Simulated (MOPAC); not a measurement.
CH₅OSSi (charge +1): geometry relaxation (part 1 of 2)

The run: geometry relaxation of CH₅OSSi, charge +1. Method and program: AM1, closed shell (MOPAC 23.2.5).

The geometry was optimised with AM1.

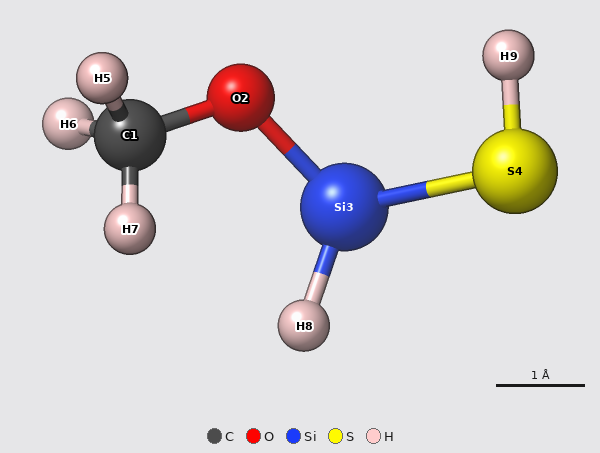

*The input geometry (ball-and-stick view, seen at a tilt; atoms are numbered from 1 in the order of the input).*

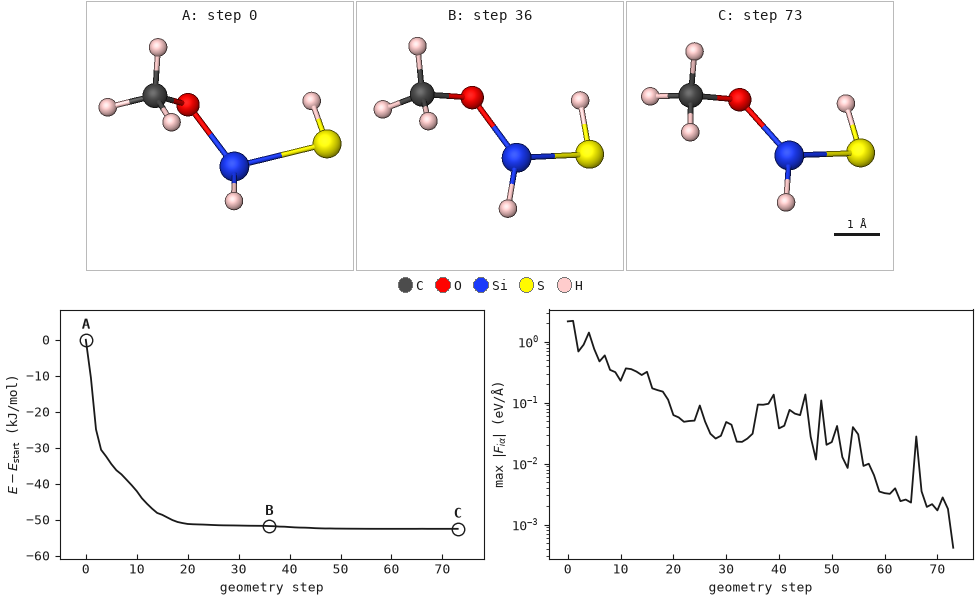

*Frames of the relaxation (ball-and-stick view, seen at a tilt) above the curves, on which the letters mark them (steps are counted from 0).*

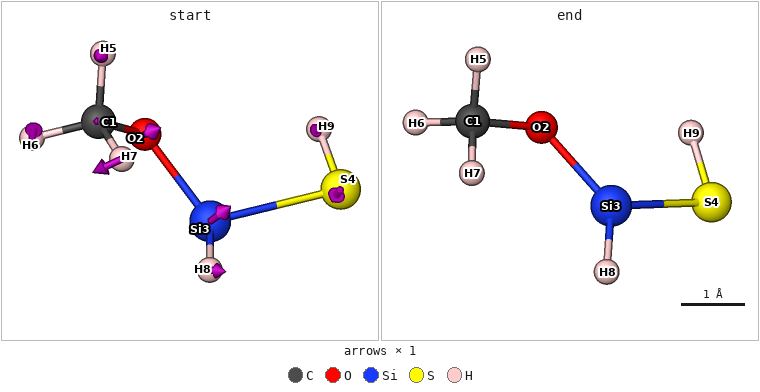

*Before (left) and after (right) the relaxation, at one scale (ball-and-stick view, seen at a tilt). The pink arrows give the displacements, at true length.*

The largest move after the best rigid fit is that of Si3, 0.58 Å. By element the largest moves are Si 0.58 Å, H 0.55 Å, S 0.45 Å, O 0.41 Å, C 0.09 Å. Among the contacts that change: Si3–S4 2.263 → 2.165 Å, O2–Si3 1.753 → 1.695 Å, S4–H9 1.328 → 1.345 Å, C1–O2 1.397 → 1.413 Å. Among the angles that change: O2–Si3–H8 115.2° → 124.0°, S4–Si3–H8 112.1° → 120.4°, C1–O2–Si3 116.2° → 122.2°. After 73 geometry steps the energy has fallen by 52.6 kJ/mol. Largest force component: 2.2 eV/Å at the start, 0.00042 eV/Å at the end. (Atoms are counted from 1 in the order of the input.)

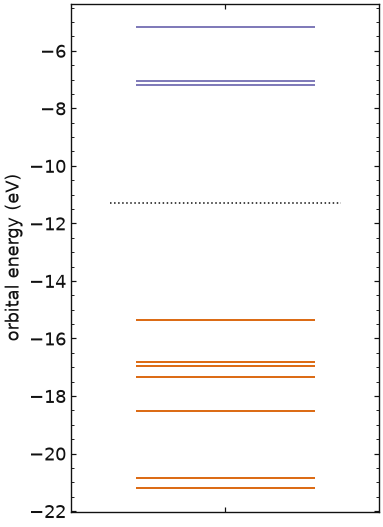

*Orbital energies near the frontier; the dotted line parts filled from empty levels, and levels within 0.02 eV of each other stand side by side.*

Highest filled −15.37 eV, lowest empty −7.19 eV, 8.18 eV apart.

The input and output of the run follow.

## The input (job.mop)
```
AM1 DISP GNORM=0.05 CYCLES=300 CHARGE=1 AUX(PRECISION=9) THREADS=1
optimise of CH5OSSi

C     -1.349486 +1     0.325747 +1     0.627524 +1
O     -0.102729 +1     0.727871 +1     0.142324 +1
Si     0.698948 +1    -0.386102 +1    -0.947836 +1
S      2.849498 +1    -0.760466 +1    -0.352041 +1
H     -1.360613 +1     0.549857 +1     1.727977 +1
H     -2.146843 +1     0.929359 +1     0.117836 +1
H     -1.538901 +1    -0.765746 +1     0.464198 +1
H     -0.019051 +1    -1.621292 +1    -1.209222 +1
H      3.067131 +1     0.443766 +1     0.162652 +1
```

Launched with:
```bash
mopac job.mop
```

## The program's output
```
MOPAC v23.2.5
AM1 CALCULATION RESULTS

 *  AM1        - The AM1 Hamiltonian to be used
 *
 *
 *
 *                 CHARGE ON SYSTEM = +1
 *
 *
 *
 *  THREADS=1  - MULTI-THREADING NOT USED
 *  CYCLES=    - DO A MAXIMUM OF 300 STEPS
 *  GNORM      - EXIT WHEN GRADIENT NORM DROPS BELOW 0.050
 *  AUX        - OUTPUT AUXILIARY INFORMATION
 *  DISP       - PRINT DISPERSION AND HYDROGEN BOND ENERGIES
AM1 DISP GNORM=0.05 CYCLES=300 CHARGE=1 AUX(PRECISION=9) THREADS=1
 optimise of CH5OSSi

   ATOM   CHEMICAL          X               Y               Z
  NUMBER   SYMBOL      (ANGSTROMS)     (ANGSTROMS)     (ANGSTROMS)

     1       C         -1.34948600  *   0.32574700  *   0.62752400  *
     2       O         -0.10272900  *   0.72787100  *   0.14232400  *
     3      Si          0.69894800  *  -0.38610200  *  -0.94783600  *
     4       S          2.84949800  *  -0.76046600  *  -0.35204100  *
     5       H         -1.36061300  *   0.54985700  *   1.72797700  *
     6       H         -2.14684300  *   0.92935900  *   0.11783600  *
     7       H         -1.53890100  *  -0.76574600  *   0.46419800  *
     8       H         -0.01905100  *  -1.62129200  *  -1.20922200  *
     9       H          3.06713100  *   0.44376600  *   0.16265200  *

          CARTESIAN COORDINATES

    NO.       ATOM           X           Y           Z

     1         C         -1.3495      0.3257      0.6275
     2         O         -0.1027      0.7279      0.1423
     3        Si          0.6989     -0.3861     -0.9478
     4         S          2.8495     -0.7605     -0.3520
     5         H         -1.3606      0.5499      1.7280
     6         H         -2.1468      0.9294      0.1178
     7         H         -1.5389     -0.7657      0.4642
     8         H         -0.0191     -1.6213     -1.2092
     9         H          3.0671      0.4438      0.1627

           Empirical Formula: C H5 O Si S  =     9 atoms

      MOLECULAR POINT GROUP   :   C1

      RHF CALCULATION, NO. OF DOUBLY OCCUPIED LEVELS = 12

          Geometry optimization using EF

          DIAGONAL MATRIX USED AS START HESSIAN

 CYCLE:     1 TIME:   0.000 TIME LEFT:  2.00D  GRAD.:    73.981 HEAT:  140.8000
 CYCLE:     2 TIME:   0.004 TIME LEFT:  2.00D  GRAD.:    78.429 HEAT:  138.2753
 CYCLE:     3 TIME:   0.004 TIME LEFT:  2.00D  GRAD.:    28.862 HEAT:  134.8430
 CYCLE:     4 TIME:   0.000 TIME LEFT:  2.00D  GRAD.:    43.929 HEAT:  133.4893
 CYCLE:     5 TIME:   0.004 TIME LEFT:  2.00D  GRAD.:    46.604 HEAT:  133.0426
 CYCLE:     6 TIME:   0.004 TIME LEFT:  2.00D  GRAD.:    33.921 HEAT:  132.5461
 CYCLE:     7 TIME:   0.000 TIME LEFT:  2.00D  GRAD.:    20.248 HEAT:  132.1309
 CYCLE:     8 TIME:   0.000 TIME LEFT:  2.00D  GRAD.:    21.414 HEAT:  131.8563
 CYCLE:     9 TIME:   0.004 TIME LEFT:  2.00D  GRAD.:    15.339 HEAT:  131.4984
 CYCLE:    10 TIME:   0.000 TIME LEFT:  2.00D  GRAD.:    13.490 HEAT:  131.1366
 CYCLE:    11 TIME:   0.000 TIME LEFT:  2.00D  GRAD.:    13.627 HEAT:  130.7443
 CYCLE:    12 TIME:   0.004 TIME LEFT:  2.00D  GRAD.:    15.530 HEAT:  130.2719
 CYCLE:    13 TIME:   0.000 TIME LEFT:  2.00D  GRAD.:    17.258 HEAT:  129.9087
 CYCLE:    14 TIME:   0.004 TIME LEFT:  2.00D  GRAD.:    12.926 HEAT:  129.5818
 CYCLE:    15 TIME:   0.000 TIME LEFT:  2.00D  GRAD.:    10.674 HEAT:  129.2951
 CYCLE:    16 TIME:   0.000 TIME LEFT:  2.00D  GRAD.:    13.869 HEAT:  129.1683
 CYCLE:    17 TIME:   0.004 TIME LEFT:  2.00D  GRAD.:     8.987 HEAT:  128.9933
 CYCLE:    18 TIME:   0.000 TIME LEFT:  2.00D  GRAD.:     8.418 HEAT:  128.8207
 CYCLE:    19 TIME:   0.000 TIME LEFT:  2.00D  GRAD.:     8.652 HEAT:  128.6939
 CYCLE:    20 TIME:   0.004 TIME LEFT:  2.00D  GRAD.:     6.391 HEAT:  128.6201
 CYCLE:    21 TIME:   0.000 TIME LEFT:  2.00D  GRAD.:     3.463 HEAT:  128.5617
 CYCLE:    22 TIME:   0.000 TIME LEFT:  2.00D  GRAD.:     2.866 HEAT:  128.5421
 CYCLE:    23 TIME:   0.004 TIME LEFT:  2.00D  GRAD.:     2.491 HEAT:  128.5312
 CYCLE:    24 TIME:   0.000 TIME LEFT:  2.00D  GRAD.:     2.541 HEAT:  128.5219
 CYCLE:    25 TIME:   0.004 TIME LEFT:  2.00D  GRAD.:     2.903 HEAT:  128.5073
 CYCLE:    26 TIME:   0.000 TIME LEFT:  2.00D  GRAD.:     3.860 HEAT:  128.4917
 CYCLE:    27 TIME:   0.004 TIME LEFT:  2.00D  GRAD.:     2.388 HEAT:  128.4780
 CYCLE:    28 TIME:   0.000 TIME LEFT:  2.00D  GRAD.:     1.579 HEAT:  128.4704
 CYCLE:    29 TIME:   0.000 TIME LEFT:  2.00D  GRAD.:     1.239 HEAT:  128.4665
 CYCLE:    30 TIME:   0.004 TIME LEFT:  2.00D  GRAD.:     1.492 HEAT:  128.4632
 CYCLE:    31 TIME:   0.000 TIME LEFT:  2.00D  GRAD.:     2.001 HEAT:  128.4575
 CYCLE:    32 TIME:   0.000 TIME LEFT:  2.00D  GRAD.:     1.999 HEAT:  128.4507
 CYCLE:    33 TIME:   0.004 TIME LEFT:  2.00D  GRAD.:     1.442 HEAT:  128.4445
 CYCLE:    34 TIME:   0.000 TIME LEFT:  2.00D  GRAD.:     0.996 HEAT:  128.4421
 CYCLE:    35 TIME:   0.000 TIME LEFT:  2.00D  GRAD.:     1.172 HEAT:  128.4388
 CYCLE:    36 TIME:   0.004 TIME LEFT:  2.00D  GRAD.:     1.578 HEAT:  128.4364
 CYCLE:    37 TIME:   0.000 TIME LEFT:  2.00D  GRAD.:     3.722 HEAT:  128.4226
 CYCLE:    38 TIME:   0.004 TIME LEFT:  2.00D  GRAD.:     3.419 HEAT:  128.4116
 CYCLE:    39 TIME:   0.004 TIME LEFT:  2.00D  GRAD.:     4.558 HEAT:  128.3865
 CYCLE:    40 TIME:   0.004 TIME LEFT:  2.00D  GRAD.:     5.102 HEAT:  128.3799
 CYCLE:    41 TIME:   0.000 TIME LEFT:  2.00D  GRAD.:     2.461 HEAT:  128.3564
 CYCLE:    42 TIME:   0.000 TIME LEFT:  2.00D  GRAD.:     2.330 HEAT:  128.3350
 CYCLE:    43 TIME:   0.004 TIME LEFT:  2.00D  GRAD.:     4.603 HEAT:  128.3215
 CYCLE:    44 TIME:   0.000 TIME LEFT:  2.00D  GRAD.:     2.908 HEAT:  128.3161
 CYCLE:    45 TIME:   0.000 TIME LEFT:  2.00D  GRAD.:     2.468 HEAT:  128.3032
 CYCLE:    46 TIME:   0.004 TIME LEFT:  2.00D  GRAD.:     6.370 HEAT:  128.2823
 CYCLE:    47 TIME:   0.000 TIME LEFT:  2.00D  GRAD.:     1.901 HEAT:  128.2710
 CYCLE:    48 TIME:   0.004 TIME LEFT:  2.00D  GRAD.:     0.744 HEAT:  128.2614
 CYCLE:    49 TIME:   0.000 TIME LEFT:  2.00D  GRAD.:     4.983 HEAT:  128.2629
 CYCLE:    50 TIME:   0.000 TIME LEFT:  2.00D  GRAD.:     0.979 HEAT:  128.2549
 CYCLE:    51 TIME:   0.004 TIME LEFT:  2.00D  GRAD.:     0.916 HEAT:  128.2529
 CYCLE:    52 TIME:   0.004 TIME LEFT:  2.00D  GRAD.:     1.954 HEAT:  128.2494
 CYCLE:    53 TIME:   0.000 TIME LEFT:  2.00D  GRAD.:     0.804 HEAT:  128.2472
 CYCLE:    54 TIME:   0.000 TIME LEFT:  2.00D  GRAD.:     0.551 HEAT:  128.2455
 CYCLE:    55 TIME:   0.004 TIME LEFT:  2.00D  GRAD.:     1.621 HEAT:  128.2434
 CYCLE:    56 TIME:   0.000 TIME LEFT:  2.00D  GRAD.:     1.028 HEAT:  128.2411
 CYCLE:    57 TIME:   0.004 TIME LEFT:  2.00D  GRAD.:     0.415 HEAT:  128.2400
 CYCLE:    58 TIME:   0.000 TIME LEFT:  2.00D  GRAD.:     0.415 HEAT:  128.2393
 CYCLE:    59 TIME:   0.000 TIME LEFT:  2.00D  GRAD.:     0.270 HEAT:  128.2391
 CYCLE:    60 TIME:   0.004 TIME LEFT:  2.00D  GRAD.:     0.151 HEAT:  128.2389
 CYCLE:    61 TIME:   0.000 TIME LEFT:  2.00D  GRAD.:     0.107 HEAT:  128.2389
 CYCLE:    62 TIME:   0.000 TIME LEFT:  2.00D  GRAD.:     0.107 HEAT:  128.2389
 CYCLE:    63 TIME:   0.004 TIME LEFT:  2.00D  GRAD.:     0.158 HEAT:  128.2388
 CYCLE:    64 TIME:   0.000 TIME LEFT:  2.00D  GRAD.:     0.133 HEAT:  128.2387
 CYCLE:    65 TIME:   0.000 TIME LEFT:  2.00D  GRAD.:     0.109 HEAT:  128.2388
 CYCLE:    66 TIME:   0.004 TIME LEFT:  2.00D  GRAD.:     0.118 HEAT:  128.2387
 CYCLE:    67 TIME:   0.000 TIME LEFT:  2.00D  GRAD.:     1.195 HEAT:  128.2421
 CYCLE:    68 TIME:   0.004 TIME LEFT:  2.00D  GRAD.:     0.134 HEAT:  128.2384
 CYCLE:    69 TIME:   0.000 TIME LEFT:  2.00D  GRAD.:     0.083 HEAT:  128.2384
 CYCLE:    70 TIME:   0.000 TIME LEFT:  2.00D  GRAD.:     0.089 HEAT:  128.2384
 CYCLE:    71 TIME:   0.004 TIME LEFT:  2.00D  GRAD.:     0.067 HEAT:  128.2384
 CYCLE:    72 TIME:   0.000 TIME LEFT:  2.00D  GRAD.:     0.111 HEAT:  128.2384
 CYCLE:    73 TIME:   0.000 TIME LEFT:  2.00D  GRAD.:     0.077 HEAT:  128.2385
 CYCLE:    74 TIME:   0.004 TIME LEFT:  2.00D  GRAD.:     0.023 HEAT:  128.2385

     GRADIENT =  0.02259 IS LESS THAN CUTOFF =  0.05000

 -------------------------------------------------------------------------------
 AM1 DISP GNORM=0.05 CYCLES=300 CHARGE=1 AUX(PRECISION=9) THREADS=1
 optimise of CH5OSSi

     GEOMETRY OPTIMISED USING EIGENVECTOR FOLLOWING (EF).
     SCF FIELD WAS ACHIEVED

                              AM1 CALCULATION

          FINAL HEAT OF FORMATION =        128.23848 KCAL/MOL =     536.54979 KJ/MOL

          TOTAL ENERGY            =     -18170.32913 KCAL/MOL = ELECTRONIC ENERGY + CORE-CORE REPULSION
          ENERGY OF ATOMS         =      18298.56760 KCAL/MOL
                              SUM =        128.23848 KCAL/MOL
          DISPERSION ENERGY       =          0.00000 KCAL/MOL
                              SUM =        128.23848 KCAL/MOL = FINAL HEAT OF FORMATION

          TOTAL ENERGY            =       -787.94005 EV
          ELECTRONIC ENERGY       =      -2187.80801 EV
          CORE-CORE REPULSION     =       1399.86796 EV
          COSMO AREA              =        129.40 SQUARE ANGSTROMS
          COSMO VOLUME            =        118.65 CUBIC ANGSTROMS

          GRADIENT NORM           =          0.02259          =       0.00753 PER ATOM
          IONIZATION POTENTIAL    =         15.372020 EV
          HOMO LUMO ENERGIES (EV) =        -15.372 -7.191
          NO. OF FILLED LEVELS    =         12
          MOLECULAR WEIGHT        =         93.1954         POINT GROUP:  Cs

          MOLECULAR DIMENSIONS (Angstroms)

            Atom       Atom       Distance
            H     5    S     4     5.18073
            H     9    H     8     3.71246
            S     4    H     6     1.80383

          SCF CALCULATIONS        =         83

          WALL-CLOCK TIME         =      0.133 SECONDS
          COMPUTATION TIME        =      0.131 SECONDS
```
